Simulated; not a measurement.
AlClH5NO

```xyz
9

Al   -0.0548    0.1835    0.3227
O    -0.4519   -0.3078    1.9344
H    -0.7487   -1.1818    2.1890
H     1.3360   -0.2314   -0.3244
Cl   -1.6956    0.3747   -1.0569
N     0.1307    2.1243    0.8725
H     1.0443    2.5496    0.7132
H    -0.5793    2.6919    0.4065
H    -0.0634    2.1224    1.8772
```

Theory: RKS PBE0/def2-SVP.

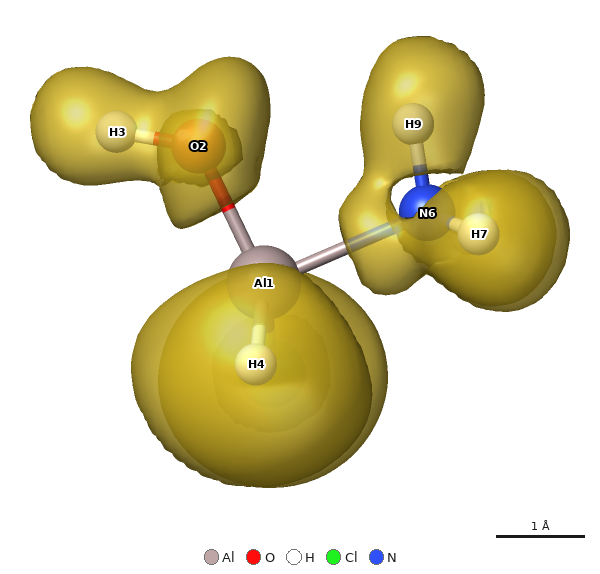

Figure 1. Isosurface of the electron localisation function at 0.75 (yellow), seen at a tilt. Core shells and regions of very low density are left out.

Question: Where are the electrons localised?

Answer: The ELF exceeds this value in one region around a hydrogen nucleus, one region on Cl in which the atom's valence shell and bonds are merged, one joined region spread over several atoms (H, N), in which their bonds and any lone pairs are merged and one joined region spread over several atoms (H, O), in which their bonds and any lone pairs are merged.


Al–O (1.73 Å): the ELF peaks at about 0.85 in the valence shell of O, 0.6 Å from its nucleus, and is about 0.40 at the midpoint. Al–N (2.03 Å): the ELF peaks at about 0.95 between the atoms, as expected for a polar covalent bond.

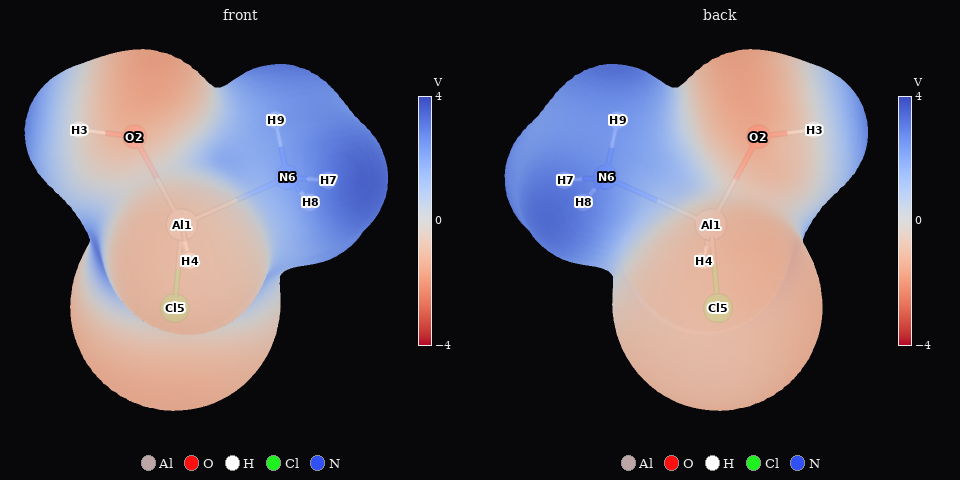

Figure 2. The electrostatic potential painted on the density surface at 0.004 e/bohr³, seen from the front and from behind; red is negative and blue positive.

Question: Which sites attract a positive test charge, and which a negative one?

Answer: A positive charge is drawn to the negative regions and a negative charge to the positive ones. The most negative region (about −1.6 V, or −37 kcal/mol for a unit charge) lies over O2, the most positive (about +3.5 V, or +81 kcal/mol for a unit charge) over H7. O2 is a likely acceptor of a hydrogen bond.

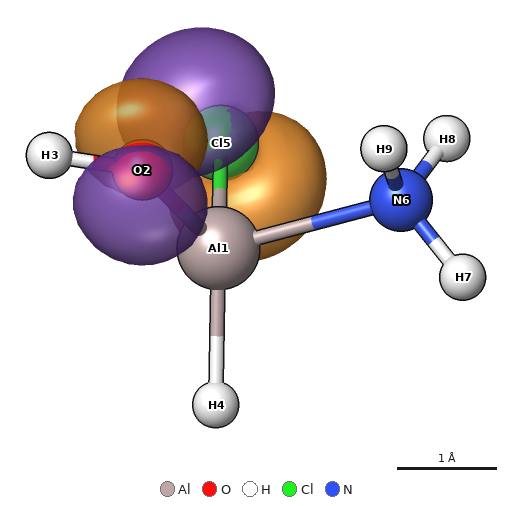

Figure 3. The HOMO−1 at ±0.2 Å⁻³ᐟ² (orange and purple are the two phases), seen from one side.

Question: Where does this orbital lie, and at what energy?

Answer: Its weight (Hirshfeld) is mainly on Cl5 (about 55 %) and O2 (about 35 %). Its energy is −7.86 eV.

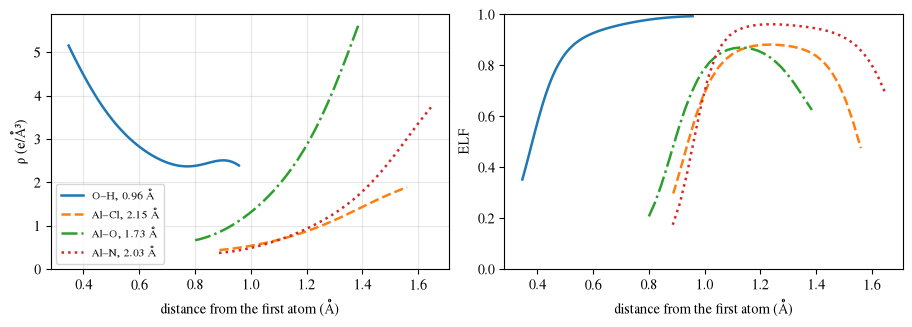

Figure 4. Total electron density and ELF along straight lines between neighbouring atoms. The curves leave out the atomic cores.

Question: Compare the contacts.

Answer: O–H (0.96 Å): the density is about 3.7 e/Å³ at the midpoint; the ELF climbs to about 1 towards the hydrogen, as it does in any bond to H: a covalent bond by its length.
Al–Cl (2.15 Å): the density is about 0.64 e/Å³ at the midpoint; the ELF peaks at about 0.90 in the valence shell of Cl, 0.9 Å from its nucleus, and is about 0.80 at the midpoint.
Al–O (1.73 Å): the density is about 0.79 e/Å³ at the midpoint; the ELF peaks at about 0.85 in the valence shell of O, 0.6 Å from its nucleus, and is about 0.40 at the midpoint.
Al–N (2.03 Å): ρ is about 0.51 e/Å³ halfway; the ELF peaks at about 0.95 between the atoms, as expected for a shared but strongly polarised pair.

The PBE0/def2-SVP relaxation behind this (9 atoms in its input) took 39 s of wall time on 2 threads of Arm Neoverse V1, with a peak memory of 0.17 GiB. Command: `dft run input.yaml --threads 2 --pin off --max-ram 3072MiB --backend cpu --events-out ev --progress --plain --runs-dir out`. The host was shared, so the time is rough. The program was a development build.
